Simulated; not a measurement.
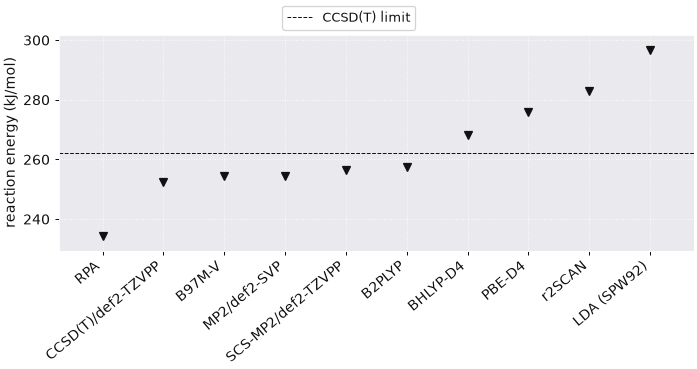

Electronic reaction energy of GeSiH₃ClF₂ ([F][Ge]([F])([SiH3])[Cl]) → GeHClF₂ ([F][GeH]([F])[Cl]) + SiH₂ ([SiH2]) [singlet] (SMILES in brackets) at several levels (functionals in def2-TZVPP unless a basis is named), isolated molecules at PBE0-D4 triple-zeta geometries, minima by their frequencies, no zero-point or thermal terms. The line is frozen-core CCSD(T) at the basis limit (MP2 extrapolated from triple and quadruple zeta, plus CCSD(T) less MP2 in a smaller set). RPA and B2PLYP hold a correlation term that converges slowly with the basis, so part of the distance to the limit is basis error. No dispersion term is added to B2PLYP and r2SCAN. The distance of CCSD(T)/def2-TZVPP, MP2/def2-SVP and SCS-MP2/def2-TZVPP to the limit includes basis error. The limit lies 9.8 kJ/mol from CCSD(T)/def2-TZVPP, so the line itself is uncertain by a part of that.

Question: What range do the values span, the line included?

Answer: From 234.4 kJ/mol (RPA) to 296.8 kJ/mol (LDA (SPW92)).

Question: Give the values.

Answer:
| level | kJ/mol | less CCSD(T) limit |
| --- | --- | --- |
| RPA | 234.4 | −27.6 |
| CCSD(T)/def2-TZVPP | 252.3 | −9.8 |
| B97M-V | 254.5 | −7.6 |
| MP2/def2-SVP | 254.6 | −7.5 |
| SCS-MP2/def2-TZVPP | 256.4 | −5.7 |
| B2PLYP | 257.4 | −4.7 |
| BHLYP-D4 | 268.0 | 6.0 |
| PBE-D4 | 275.9 | 13.8 |
| r2SCAN | 282.9 | 20.9 |
| LDA (SPW92) | 296.8 | 34.8 |
| CCSD(T) limit | 262.1 | 0.0 |

Caveats: no scalar relativity up to krypton; outer-core shells are correlated without core-valence functions, which makes the correlated values less sure.
